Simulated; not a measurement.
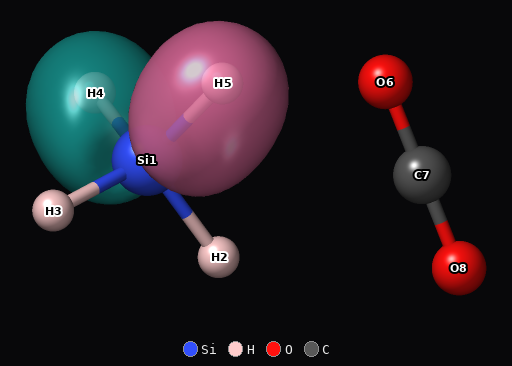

The picture shows: SiH₄···CO₂. The HOMO−1 at ±0.2 Å⁻³ᐟ² (teal and pink are the two phases), seen at a tilt.

The reactant side of a reaction path; geometry: PBE0-D4/def2-TZVP.

The calculation used RKS PBE0-D4/def2-TZVPP.

The calculation's input:

```
crystal:
  periodic: [false, false, false]
  atoms:
    - {symbol: Si, position_ang: [-0.610707, -0.675432, -1.115365]}
    - {symbol: H, position_ang: [0.569313, 0.215382, -0.958337]}
    - {symbol: H, position_ang: [-0.690434, -1.123613, -2.528657]}
    - {symbol: H, position_ang: [-1.842306, 0.070550, -0.757688]}
    - {symbol: H, position_ang: [-0.458278, -1.853781, -0.226573]}
    - {symbol: O, position_ang: [0.014093, 0.591226, 2.113548]}
    - {symbol: C, position_ang: [1.010975, 1.122486, 1.861509]}
    - {symbol: O, position_ang: [2.007343, 1.653183, 1.611665]}
basis:
  gaussian: {orbitals: def2-TZVPP}
hamiltonian: {xc: pbe0, dispersion: d4}
output: {orbitals: {seedname: orbitals}}
```

Command:

```sh
dft run in.yaml --threads 2 --pin off --events-out ev --progress --plain --max-ram 4352MiB
```

**What is the character of this orbital?**

It lies mainly on Si1 (about 45 %), H5 (about 25 %) and H4 (about 25 %). Its energy is −9.90 eV.

Time and hardware: the PBE0-D4/def2-TZVPP run behind this (8 atoms in its input) needed 2.4 s (wall time) on 2 threads of Arm Neoverse V1. The host was shared with other jobs. The program was a development build.
